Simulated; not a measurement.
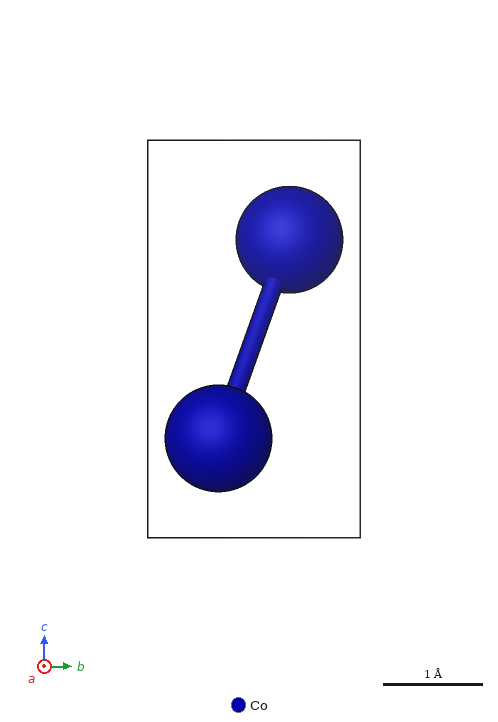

Ball-and-stick representation of a periodic structure, projected along the a axis. Lines trace the edges of the conventional unit cell.

The box has a = 2.49 Å, b = 2.49 Å, c = 4.03 Å, α = 90.00°, β = 90.00°, γ = 120.00°.

Question: Give the number of atoms in the outlined cell.

Answer: 2 (cobalt), counting shared atoms by their share.

Question: How far does the bonding extend?

Answer: The bonds build a three-dimensional framework.

Its origin is the standard structure of this element. Earlier steps of the study may have refined or changed the cell and positions. It was run through an electronic-structure code as a DFT input.

Cost: a run of the PBE single point behind this (4 atoms in its input) took 4.5 min of wall time on 2 threads (processor not recorded). The program was a development build.
